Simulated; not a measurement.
# Geometry relaxation, with input and output: SiCN (part 1 of 2)

System: SiCN (slab, 3 atoms in the cell).
Method: DFT PBE+D3(BJ), scalar-relativistic, plane waves, PAW, spin-polarised.

The input holds or restrains some coordinates. Figures and captions count atoms from 1; the log counts them from 0 in places.

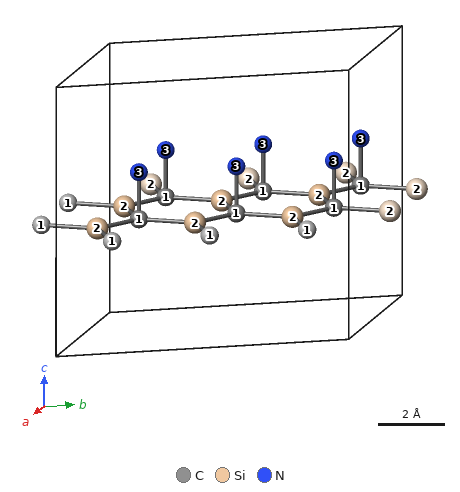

Fig. 1: The input geometry (ball-and-stick view of the 2 × 3 repeat of the cell, with the vacuum cut short, seen slightly off an axis; neighbours outside the cell are drawn fainter; atoms are numbered from 1 in the order of the input). Near neighbours in the crystal (not all of them lie inside the picture): C has 1 N at 1.48 Å and 3 Si at 1.78 Å; Si has 3 C at 1.78 Å; N has 1 C at 1.48 Å.

## Key numbers

```csv
quantity,value
outcome,converged under the restraints of the input
electrons treated,13
free energy,−1266.7012 eV
"work function, top face",7.19 eV
"work function, bottom face",2.94 eV
Fermi energy,−1.730 eV
gap on the k-point mesh,none (metallic)
net moment of the cell,0.68 μB
integrated absolute moment,0.79 μB
final volume,128.27 Å³
work function (upper face),7.19 eV
"largest force (length of the vector) at the end, held atoms and coordinates included",0.965 eV/Å
hardware,"1 thread of Intel Xeon (Granite Rapids), 64 GiB of memory available, shared host"
wall time,14 s
peak memory,0.46 GiB
```

## Input
```yaml
crystal:
  lattice:
    - [3.0912139997, 0.0, 0.0]
    - [-1.5456069998, 2.6770698523, 0.0]
    - [0.0, 0.0, 15.5]
  atoms:
    - { symbol: C, position: [0.3333333333, 0.6666666667, 0.2580645161] }
    - { symbol: Si, position: [0.6666666667, 0.3333333333, 0.2580645161] }
    - { symbol: "N", position: [0.3333333333, 0.6666666667, 0.3535483871], spin: 3.0 }
basis:
  ecutwfc: 420
kpoints:
  mp_grid: { grid: [9, 9, 1] }
hamiltonian:
  xc: pbe
  dispersion: d3bj
scf:
  occupations: { method: gaussian, width: 0.05 }
output:
  forces: true
  eigenvalues: true
  populations: true
magnetization:
  spin_polarized: true
relax:
  adjacent_minimum: "off"
  f_tol: 0.025
  max_steps: 16
  constraints: [{ sites: [0, 1] }, { sites: [2], fix: xy }]
efield:
  axis: 3
  dipole_correction: true
  ramp_width: 0.04
```

Run as:
```bash
dft run input.yaml --threads 1 --pin off --max-ram 3072MiB --backend cpu --events-out ev --progress --plain --runs-dir out
```

## Output
```
Engine: dft, x86_64-unknown-linux-gnu
Pseudopotentials: kind: paw
Pseudopotential: C, paw, valence charge 4, recommended cutoff 420 eV (normal), C.paw
Pseudopotential: Si, paw, valence charge 4, recommended cutoff 420 eV (normal), Si.paw
Pseudopotential: N, paw, valence charge 5, recommended cutoff 420 eV (normal), N.paw
Functional definition: PBE
  parameter kappa = 0.804
  parameter beta = 0.06672455060314922
  exchange = pbe_x(kappa = kappa, mu = beta*pi^2/3)
  correlation = pbe_c(beta = beta)
Crystal: 3 atoms, lattice volume = 128.269 Å³
Basis set: ecut = 420 eV, 2487 PW (Γ), exchange–correlation on 48×48×216 points (8 copies of the dense FFT grid, shifted against one another)
Bands: 12, of which v1, the nominal top of the filled ones, is band 7 counted from 1 (6 counted from 0)
Symmetry: 6 space group operations
k-points: 12 of 81 (time reversal used)
Non-local potential: C, projectors of the file, l = 0: 2, l = 1: 2, l = 2: 1
Non-local potential: Si, projectors of the file, l = 0: 2, l = 1: 2, l = 2: 2
Non-local potential: N, projectors of the file, l = 0: 2, l = 1: 2, l = 2: 1
PAW form: soft (Blöchl's): semilocal exchange-correlation on the pseudo side does not see the compensation charge
PAW one-centre angular grid: C, 110 points (default); XC on 64 Gauss nodes
PAW one-centre angular grid: Si, 110 points (default); XC on 64 Gauss nodes
PAW one-centre angular grid: N, 110 points (default); XC on 64 Gauss nodes
Initial density: superposition of atomic densities (neutral atoms: chi_scale 0, normalization atom)
Starting moments: Σ|m| = 3 μB on 1 of 3 sites
Initial wavefunctions: pseudopotential atomic-orbital guess
Functional: x = pbe(κ = 0.804, μ = 0.2195149727645171), c = pbe(β = 0.06672455060314922)
SCF iter   1: F=—  HF=-1267.576616 eV  |F-HF|=—  |Δ(HF+E_count)|=         —  Δρ=5.77e-2 (↑4.20e-2 ↓5.77e-2)  dr2=7.90e0  dr2_m=1.63e0  M=1.000 μB ∫|m|=1.399 μB  β_m=0.30  ethr=3.10e-3  p=-0.000 e·Å  D=-2.90e-8 V/Å  ΔV_dip=0.00 eV  dr2_dipole=4.18e-1  V_vac-E_F(+/−)=6.75/6.75 eV  ⟨swp⟩=8.1  Hψ=2375  notcnv=0
efield: sawtooth ramp at fractional position 0.7858 (placed from the atoms, in the widest stretch of the axis that holds none; the zero of the levels goes with the place), width 0.0400; the density the first Hamiltonian is built on has a dipole p = -0.000 e·Å; the dipole correction subtracts the counter field D = -2.90e-8 V/Å, which shifts the + side's vacuum level by +0.00 eV against the − side's; the planar-averaged density in the ramp window peaks in size at 1.3e-7 e/Å³
preconditioner: auto → none  [insulator: Δε(μ)=0.126 eV  Ē_g=12.852 eV  σ=0.050 eV  W_gap=0.90  n_scr=8 (ndim 8)  ℏωp=11.2 eV  f_vac=0.640  D(μ)=0.75/eV (n_scr^D=4)  ε∞_Penn≈1.8]
SCF iter   2: F=—  HF=-1266.388970 eV  |F-HF|=—  |Δ(HF+E_count)|=    1.19e0  Δρ=3.48e-2 (↑3.48e-2 ↓2.48e-2)  dr2=2.53e0  dr2_m=8.16e-1  M=1.123 μB ∫|m|=1.476 μB  β_m=0.30  ethr=3.10e-3  p=-0.231 e·Å  D=-3.26e-1 V/Å  ΔV_dip=5.05 eV  dr2_dipole=3.79e-1  V_vac-E_F(+/−)=7.55/2.50 eV  ⟨swp⟩=4.4  Hψ=947  notcnv=0  defer=29  κ⁻¹=1.0e0(r=1)
SCF iter   3: F=—  HF=-1266.478805 eV  |F-HF|=—  |Δ(HF+E_count)|=   8.98e-2  Δρ=3.02e-2 (↑1.85e-2 ↓3.02e-2)  dr2=1.44e0  dr2_m=5.70e-1  M=1.000 μB ∫|m|=1.297 μB  β_m=0.30  ethr=3.10e-3  p=-0.068 e·Å  D=-9.62e-2 V/Å  ΔV_dip=1.49 eV  dr2_dipole=2.76e-1  V_vac-E_F(+/−)=6.56/5.07 eV  ⟨swp⟩=4.0  Hψ=789  notcnv=0  defer=28  κ⁻¹=1.1e-1(r=2)
SCF iter   4: F=—  HF=-1266.430575 eV  |F-HF|=—  |Δ(HF+E_count)|=   4.82e-2  Δρ=1.70e-2 (↑1.70e-2 ↓1.69e-2)  dr2=8.13e-2  dr2_m=3.06e-1  M=1.000 μB ∫|m|=1.289 μB  β_m=0.30  ethr=3.10e-3  p=-0.161 e·Å  D=-2.26e-1 V/Å  ΔV_dip=3.51 eV  dr2_dipole=3.44e-3  V_vac-E_F(+/−)=7.08/3.57 eV  ⟨swp⟩=2.9  Hψ=655  notcnv=0  defer=32  κ⁻¹=2.1e-3(r=3)
SCF iter   5: F=—  HF=-1266.522120 eV  |F-HF|=—  |Δ(HF+E_count)|=   9.15e-2  Δρ=1.35e-2 (↑1.35e-2 ↓1.20e-2)  dr2=1.29e-2  dr2_m=1.89e-1  M=0.957 μB ∫|m|=1.231 μB  β_m=0.30  ethr=6.25e-4  p=-0.192 e·Å  D=-2.71e-1 V/Å  ΔV_dip=4.20 eV  dr2_dipole=1.07e-3  V_vac-E_F(+/−)=7.27/3.07 eV  ⟨swp⟩=3.2  Hψ=504  notcnv=0  defer=32  κ⁻¹=3.8e-4(r=4)
SCF iter   6: F=—  HF=-1266.582299 eV  |F-HF|=—  |Δ(HF+E_count)|=   6.02e-2  Δρ=1.10e-2 (↑1.09e-2 ↓1.10e-2)  dr2=2.61e-3  dr2_m=1.40e-1  M=0.868 μB ∫|m|=1.130 μB  β_m=0.30  ethr=9.90e-5  p=-0.189 e·Å  D=-2.67e-1 V/Å  ΔV_dip=4.13 eV  dr2_dipole=2.42e-4  V_vac-E_F(+/−)=7.26/3.12 eV  ⟨swp⟩=2.7  Hψ=522  notcnv=0  defer=32  κ⁻¹=2.7e-5(r=5)
SCF iter   7: F=—  HF=-1266.625462 eV  |F-HF|=—  |Δ(HF+E_count)|=   4.32e-2  Δρ=8.98e-3 (↑8.98e-3 ↓8.71e-3)  dr2=4.12e-4  dr2_m=9.19e-2  M=0.827 μB ∫|m|=1.077 μB  β_m=0.30  ethr=2.01e-5  p=-0.192 e·Å  D=-2.71e-1 V/Å  ΔV_dip=4.20 eV  dr2_dipole=3.75e-5  V_vac-E_F(+/−)=7.25/3.05 eV  ⟨swp⟩=2.0  Hψ=454  notcnv=0  defer=32  κ⁻¹=7.7e-6(r=6)
SCF iter   8: F=—  HF=-1266.652101 eV  |F-HF|=—  |Δ(HF+E_count)|=   2.66e-2  Δρ=6.86e-3 (↑6.62e-3 ↓6.86e-3)  dr2=2.58e-4  dr2_m=5.34e-2  M=0.827 μB ∫|m|=1.054 μB  β_m=0.30  ethr=3.17e-6  p=-0.190 e·Å  D=-2.69e-1 V/Å  ΔV_dip=4.17 eV  dr2_dipole=4.34e-5  V_vac-E_F(+/−)=7.20/3.03 eV  ⟨swp⟩=3.0  Hψ=609  notcnv=0  defer=32  κ⁻¹=7.9e-7(r=7)
SCF iter   9: F=—  HF=-1266.667354 eV  |F-HF|=—  |Δ(HF+E_count)|=   1.53e-2  Δρ=5.23e-3 (↑5.14e-3 ↓5.23e-3)  dr2=8.36e-5  dr2_m=3.16e-2  M=0.827 μB ∫|m|=1.035 μB  β_m=1.20  ethr=1.98e-6  p=-0.191 e·Å  D=-2.70e-1 V/Å  ΔV_dip=4.19 eV  dr2_dipole=1.05e-5  V_vac-E_F(+/−)=7.16/2.98 eV  ⟨swp⟩=2.8  Hψ=536  notcnv=0  defer=32
Mixer restart at iter 9: flushing history
spin-set hold released at iteration 9 (site moments contracting): the magnetisation degrees of freedom join the quasi-Newton model from the next iteration; the mixer history was flushed
SCF iter  10: F=—  HF=-1266.685974 eV  |F-HF|=—  |Δ(HF+E_count)|=   1.86e-2  Δρ=9.25e-4 (↑8.94e-4 ↓9.25e-4)  dr2=2.53e-4  dr2_m=9.34e-4  M=0.802 μB ∫|m|=0.964 μB  β_m=1.20  ethr=6.43e-7  p=-0.193 e·Å  D=-2.72e-1 V/Å  ΔV_dip=4.21 eV  dr2_dipole=1.48e-5  V_vac-E_F(+/−)=7.16/2.95 eV  ⟨swp⟩=4.5  Hψ=821  notcnv=0  defer=32  κ⁻¹=1.0e0(r=1)
density mixer auto → broyden: gapped, with few screened modes (density of states about μ 0.77 of a free-electron gas's, 8 screened modes)
SCF iter  11: F=—  HF=-1266.688709 eV  |F-HF|=—  |Δ(HF+E_count)|=   2.74e-3  Δρ=4.35e-4 (↑4.35e-4 ↓1.93e-4)  dr2=2.84e-4  dr2_m=8.70e-5  M=0.796 μB ∫|m|=0.939 μB  β_m=1.20  ethr=6.43e-7  p=-0.194 e·Å  D=-2.74e-1 V/Å  ΔV_dip=4.25 eV  dr2_dipole=4.88e-5  V_vac-E_F(+/−)=7.19/2.94 eV  ⟨swp⟩=3.9  Hψ=630  notcnv=0  defer=32  κ⁻¹=4.4e-2(r=2)
SCF iter  12: F=—  HF=-1266.689829 eV  |F-HF|=—  |Δ(HF+E_count)|=   1.12e-3  Δρ=2.76e-4 (↑2.43e-4 ↓2.76e-4)  dr2=1.22e-4  dr2_m=6.68e-5  M=0.790 μB ∫|m|=0.928 μB  β_m=1.20  ethr=6.43e-7  p=-0.193 e·Å  D=-2.72e-1 V/Å  ΔV_dip=4.21 eV  dr2_dipole=1.67e-5  V_vac-E_F(+/−)=7.19/2.98 eV  ⟨swp⟩=2.2  Hψ=418  notcnv=0  defer=32  κ⁻¹=6.6e-3(r=3)
SCF iter  13: F=—  HF=-1266.691264 eV  |F-HF|=—  |Δ(HF+E_count)|=   1.43e-3  Δρ=3.76e-4 (↑3.76e-4 ↓2.89e-4)  dr2=3.22e-5  dr2_m=1.22e-4  M=0.774 μB ∫|m|=0.906 μB  β_m=1.20  ethr=6.43e-7  p=-0.193 e·Å  D=-2.73e-1 V/Å  ΔV_dip=4.23 eV  dr2_dipole=8.28e-8  V_vac-E_F(+/−)=7.19/2.97 eV  ⟨swp⟩=2.0  Hψ=411  notcnv=0  defer=32  κ⁻¹=4.6e-4(r=4)
SCF iter  14: F=—  HF=-1266.692184 eV  |F-HF|=—  |Δ(HF+E_count)|=   9.20e-4  Δρ=5.40e-4 (↑5.40e-4 ↓4.30e-4)  dr2=3.48e-5  dr2_m=2.69e-4  M=0.751 μB ∫|m|=0.880 μB  β_m=1.20  ethr=1.20e-7  p=-0.193 e·Å  D=-2.73e-1 V/Å  ΔV_dip=4.23 eV  dr2_dipole=8.24e-8  V_vac-E_F(+/−)=7.20/2.97 eV  ⟨swp⟩=15.3  Hψ=2405  notcnv=0  κ⁻¹=3.8e-4(r=4)
SCF iter  15: F=—  HF=-1266.694065 eV  |F-HF|=—  |Δ(HF+E_count)|=   1.88e-3  Δρ=7.62e-4 (↑7.62e-4 ↓6.51e-4)  dr2=8.99e-5  dr2_m=5.73e-4  M=0.687 μB ∫|m|=0.812 μB  β_m=1.20  ethr=2.48e-7  p=-0.193 e·Å  D=-2.73e-1 V/Å  ΔV_dip=4.23 eV  dr2_dipole=2.54e-6  V_vac-E_F(+/−)=7.19/2.96 eV  ⟨swp⟩=3.4  Hψ=584  notcnv=0  κ⁻¹=1.1e-4(r=5)
SCF iter  16: F=—  HF=-1266.695175 eV  |F-HF|=—  |Δ(HF+E_count)|=   1.11e-3  Δρ=4.37e-4 (↑4.37e-4 ↓4.06e-4)  dr2=3.61e-5  dr2_m=2.04e-4  M=0.680 μB ∫|m|=0.794 μB  β_m=1.20  ethr=2.48e-7  p=-0.193 e·Å  D=-2.73e-1 V/Å  ΔV_dip=4.23 eV  dr2_dipole=4.23e-6  V_vac-E_F(+/−)=7.18/2.95 eV  ⟨swp⟩=3.7  Hψ=565  notcnv=0
Mixer restart at iter 16: flushing history
SCF iter  17: F=—  HF=-1266.695307 eV  |F-HF|=—  |Δ(HF+E_count)|=   1.32e-4  Δρ=1.33e-4 (↑1.33e-4 ↓4.70e-5)  dr2=3.05e-5  dr2_m=6.61e-6  M=0.679 μB ∫|m|=0.787 μB  β_m=1.20  ethr=2.48e-7  p=-0.194 e·Å  D=-2.74e-1 V/Å  ΔV_dip=4.25 eV  dr2_dipole=4.47e-6  V_vac-E_F(+/−)=7.17/2.93 eV  ⟨swp⟩=3.0  Hψ=467  notcnv=0  κ⁻¹=1.0e0(r=1)
SCF iter  18: F=—  HF=-1266.695406 eV  |F-HF|=—  |Δ(HF+E_count)|=   9.87e-5  Δρ=6.52e-5 (↑3.34e-5 ↓6.52e-5)  dr2=3.86e-5  dr2_m=1.04e-6  M=0.679 μB ∫|m|=0.786 μB  β_m=1.20  ethr=2.35e-7  p=-0.193 e·Å  D=-2.73e-1 V/Å  ΔV_dip=4.23 eV  dr2_dipole=8.03e-6  V_vac-E_F(+/−)=7.17/2.94 eV  ⟨swp⟩=2.5  Hψ=440  notcnv=0  κ⁻¹=2.9e-1(r=2)
SCF iter  19: F=—  HF=-1266.695453 eV  |F-HF|=—  |Δ(HF+E_count)|=   4.78e-5  Δρ=3.10e-5 (↑3.10e-5 ↓2.09e-5)  dr2=1.95e-6  dr2_m=1.64e-7  M=0.679 μB ∫|m|=0.785 μB  β_m=1.20  ethr=1.20e-7  p=-0.194 e·Å  D=-2.74e-1 V/Å  ΔV_dip=4.24 eV  dr2_dipole=2.27e-8  V_vac-E_F(+/−)=7.17/2.93 eV  ⟨swp⟩=7.9  Hψ=1675  notcnv=0  κ⁻¹=3.1e-3(r=3)
SCF iter  20: F=-1266.695540 eV  HF=-1266.695523 eV  |F-HF|=1.69e-5  |Δ(HF+E_count)|=   6.95e-5  Δρ=1.03e-5 (↑9.41e-6 ↓1.03e-5)  dr2=2.35e-7  dr2_m=2.12e-8  M=0.679 μB ∫|m|=0.784 μB  ethr=1.50e-8  p=-0.194 e·Å  D=-2.74e-1 V/Å  ΔV_dip=4.24 eV  dr2_dipole=9.34e-10  V_vac-E_F(+/−)=7.17/2.93 eV  ⟨swp⟩=6.8  Hψ=1457  notcnv=0
at 2 of the mixer's solves, the last at iteration 15, it left a direction of its history that read negative out of its fit and stepped the other way along it
SCF 1 converged in 20 iterations: F = -1266.695540 eV  dr2 = 2.35e-7
  greatest PAW one-centre occupation: 0.846 electrons in one spin orbital (limit 2), on the N atom at site 2 (counted from 0), in its partial waves of l = 0
relax step   1: F+E_penalty+E_count = -1266.69553974 eV  Δ(F+E_penalty+E_count) = +0.000e0 eV  max|allowed force component| = 4.745e-1 eV/Å  Δτ_max = 0.0000 Å  (20 SCF iters, dr2 threshold 1.56e-5 eV, accepted)
Initial density: handed on by an earlier stage of this run
Starting moments: Σ|m| = 3 μB on 1 of 3 sites; this step starts from the density that it was given
Initial wavefunctions: those handed on with the density
iter 1 solved again at ethr=9.18e-6 eV; its pass at ethr=3.10e-3 eV (dr2=1.19e-3 eV) is discarded
SCF iter   1: F=—  HF=-1266.698461 eV  |F-HF|=—  |Δ(HF+E_count)|=         —  Δρ=8.77e-4 (↑7.71e-4 ↓8.77e-4)  dr2=1.22e-3  dr2_m=4.95e-4  M=0.679 μB ∫|m|=0.786 μB  β_m=1.20  ethr=9.18e-6  p=-0.194 e·Å  D=-2.74e-1 V/Å  ΔV_dip=4.24 eV  dr2_dipole=4.28e-5  V_vac-E_F(+/−)=7.16/2.92 eV  ⟨swp⟩=1.9  Hψ=1222  notcnv=0  defer=23
efield: sawtooth ramp at fractional position 0.7858 (handed on by an earlier solve), width 0.0400; the density the first Hamiltonian is built on has a dipole p = -0.194 e·Å; the dipole correction subtracts the counter field D = -2.74e-1 V/Å, which shifts the + side's vacuum level by +4.24 eV against the − side's; the planar-averaged density in the ramp window peaks in size at 1.4e-6 e/Å³
preconditioner: auto → LDOS  [metal: Δε(μ)=0.020 eV  Ē_g=12.342 eV  σ=0.050 eV  W_gap=0.21  n_scr=8 (ndim 8)  ℏωp=11.8 eV  f_vac=0.665  D(μ)=1.58/eV (n_scr^D=6)]
spin=Collinear: LDOS preconditioning applied to the charge; magnetization (m = ρ↑ − ρ↓) channel mixes plain (no charge-response kernel on spin).
SCF iter   2: F=—  HF=-1266.698898 eV  |F-HF|=—  |Δ(HF+E_count)|=   4.36e-4  Δρ=3.82e-4 (↑3.48e-4 ↓3.82e-4)  dr2=6.92e-4  dr2_m=5.01e-6  M=0.679 μB ∫|m|=0.786 μB  β_m=0.31  ethr=9.18e-6  p=-0.194 e·Å  D=-2.74e-1 V/Å  ΔV_dip=4.24 eV  dr2_dipole=3.80e-5  V_vac-E_F(+/−)=7.16/2.92 eV  ⟨swp⟩=2.9  Hψ=468  notcnv=0  defer=23
density mixer auto → msr1: a metal under ldos (density of states about μ 0.86 of a free-electron gas's, 8 screened modes)
SCF iter   3: F=—  HF=-1266.698792 eV  |F-HF|=—  |Δ(HF+E_count)|=   1.05e-4  Δρ=2.80e-4 (↑2.70e-4 ↓2.80e-4)  dr2=3.61e-4  dr2_m=1.90e-5  M=0.679 μB ∫|m|=0.786 μB  β_m=0.65  ethr=5.32e-6  p=-0.194 e·Å  D=-2.74e-1 V/Å  ΔV_dip=4.25 eV  dr2_dipole=2.51e-5  V_vac-E_F(+/−)=7.17/2.92 eV  ⟨swp⟩=1.0  Hψ=257  notcnv=0  defer=23
SCF iter   4: F=—  HF=-1266.698775 eV  |F-HF|=—  |Δ(HF+E_count)|=   1.69e-5  Δρ=5.92e-5 (↑5.61e-5 ↓5.92e-5)  dr2=3.10e-5  dr2_m=3.22e-7  M=0.679 μB ∫|m|=0.786 μB  β_m=0.82  ethr=2.77e-6  p=-0.194 e·Å  D=-2.74e-1 V/Å  ΔV_dip=4.25 eV  dr2_dipole=2.86e-6  V_vac-E_F(+/−)=7.18/2.93 eV  ⟨swp⟩=2.6  Hψ=378  notcnv=0  defer=23
SCF iter   5: F=-1266.698793 eV  HF=-1266.698794 eV  |F-HF|=1.00e-6  |Δ(HF+E_count)|=   1.92e-5  Δρ=2.37e-5 (↑2.37e-5 ↓1.84e-5)  dr2=2.48e-6  dr2_m=2.18e-8  M=0.679 μB ∫|m|=0.786 μB  ethr=1.08e-7  p=-0.194 e·Å  D=-2.74e-1 V/Å  ΔV_dip=4.25 eV  dr2_dipole=2.03e-7  V_vac-E_F(+/−)=7.18/2.93 eV  ⟨swp⟩=10.7  Hψ=1813  notcnv=0
SCF 2 converged in 5 iterations: F = -1266.698793 eV  dr2 = 2.48e-6
  greatest PAW one-centre occupation: 0.847 electrons in one spin orbital (limit 2), on the N atom at site 2 (counted from 0), in its partial waves of l = 0
relax step   2: F+E_penalty+E_count = -1266.69879344 eV  Δ(F+E_penalty+E_count) = -3.254e-3 eV  max|allowed force component| = 3.087e-1 eV/Å  Δτ_max = 0.0084 Å  (5 SCF iters, dr2 threshold 1.41e-5 eV, accepted)
```
